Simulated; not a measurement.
**Ge: what a guessed cell relaxes into**

The task: take a trial cell of Ge to zero force and stress.

Method: DFT PBE, scalar-relativistic, plane waves, PAW.

## Step 1: The starting structure

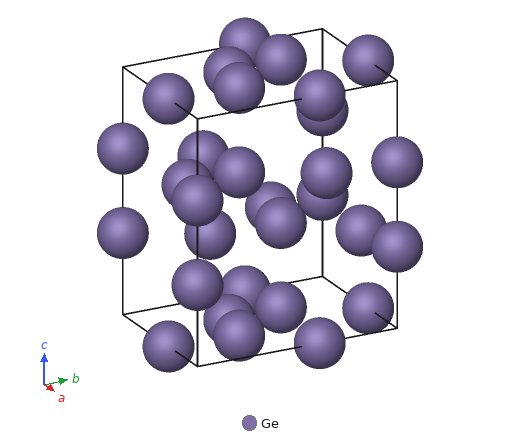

The starting structure, seen slightly off an axis (germanium purple). Atoms on the faces are drawn again on the opposite ones. The cell drawn here is the conventional one.

Structure file:

```
Ge
1.0
     3.87754    2.23870    2.29876
    -3.87754    2.23870    2.29876
     0.00000   -4.47740    2.29876
Ge
5
Direct
  0.32954 0.32954 0.32954
  0.67046 0.67046 0.67046
  0.61218 0.38782 0.00000
  0.00000 0.61218 0.38782
  0.38782 0.00000 0.61218
```

A structure generator made this guess: 4-connected net of one element (R32, No. 155). Lengths come from tabulated atomic sizes and are only a guess.

## Step 2: Probe: one point on a coarse mesh

Input file input.yaml:

```yaml
crystal:
  lattice:
    - [3.8775386, 2.23869795, 2.29876272]
    - [-3.8775386, 2.23869795, 2.29876272]
    - [0.0, -4.47739591, 2.29876272]
  atoms:
    - { symbol: Ge, position: [0.32954438, 0.32954438, 0.32954438] }
    - { symbol: Ge, position: [0.67045562, 0.67045562, 0.67045562] }
    - { symbol: Ge, position: [0.61217956, 0.38782044, 0.0] }
    - { symbol: Ge, position: [0.0, 0.61217956, 0.38782044] }
    - { symbol: Ge, position: [0.38782044, 0.0, 0.61217956] }
basis:
  ecutwfc: 420
kpoints:
  mp_grid: { grid: [6, 6, 6] }
hamiltonian:
  xc: pbe
scf:
  occupations: { method: gaussian, width: 0.1 }
  lower_state_search: "off"
output:
  forces: true
  stress: true
  eigenvalues: true
```

Started as:

```bash
dft run input.yaml --threads 1 --pin off --max-ram 2560MiB --backend cpu --events-out ev --progress --plain --runs-dir out
```

What it wrote (excerpt; [...] marks lines left out):

```text
[...]
SCF converged after 6 iterations
Free energy (F): -21471.694635 eV
[...]
E sigma→0 (E₀):  -21471.690282 eV
Entropy (-TS):   -0.008706 eV (-1.741 meV/atom)
Fermi energy:    7.472520 eV
[...]
--- Forces (eV/Å), atoms counted from 1 ---
  atom   1  Ge     0.00000000     0.00000000    -1.49265821
  atom   2  Ge    -0.00000000    -0.00000000     1.49265821
  atom   3  Ge    -0.33296980    -0.00000000     0.00000000
  atom   4  Ge     0.16648490    -0.28836031    -0.00000000
  atom   5  Ge     0.16648490     0.28836031     0.00000000
[...]
--- Stress (GPa, compression-positive) ---
        9.935462       0.000000       0.000000
        0.000000       9.935462      -0.000000
        0.000000      -0.000000      16.359567
  P = ⅓ Tr σ = 12.0768 GPa (120.768 kbar)
--- Band table (eV; the first three rows and the last of 32) ---
[...]
```

Run time: 12 s. Hardware: 1 thread of Arm Neoverse V2, shared host; peak memory 0.37 GiB.

The probe gives pressure 12.1 GPa, largest force 1.49 eV/Å, gap on this mesh none (metal). A cheap, loose relaxation comes first.

(Continued in part 2 of 3.)
